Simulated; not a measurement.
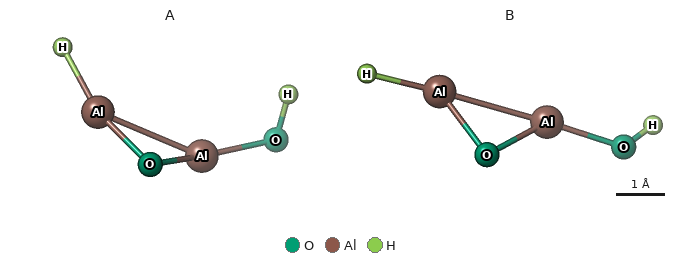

Two geometries of Al2H2O2, drawn at one scale. One is the start of a relaxation, the other its converged end. A ball-and-stick model, seen at a tilt.

The calculation used RKS PBE-D4/def2-SVP. Settings: no spin polarisation; force threshold 0.02 eV/Å; at most 50 steps.

Question: Which geometry has the lower energy?

Answer: Structure B is the relaxed one. The run was meant to prepare an end point of a later path (hydrogen shift) calculation, from a guessed geometry; whether the relaxed structure still is that end point isn't judged here. An H atom moves most after the best rigid fit: 1.12 Å. By element the largest moves are H 1.12 Å, Al 0.73 Å, O 0.58 Å. Some distances before and after: Al–O 1.807 → 1.712 Å, H–O 1.029 → 0.971 Å, Al–Al 2.441 → 2.384 Å, Al–O 1.814 → 1.761 Å. Among the angles between lasting bonds that change: Al–Al–H 129.8° → 177.5°, O–Al–Al 144.3° → 177.3°, O–Al–H 162.1° → 130.1°. The energy falls by 33.8 kcal/mol in 11 geometry steps. Largest force component: 1.8 eV/Å at the start, 0.0024 eV/Å at the end.

The PBE-D4/def2-SVP relaxation behind this (6 atoms in its input) took 47 s (wall time) on one thread of Intel Xeon at 2.5 GHz (Skylake/Cascade Lake), with a peak memory of 0.13 GiB. The host was shared, so the time is rough. The program was a development build.
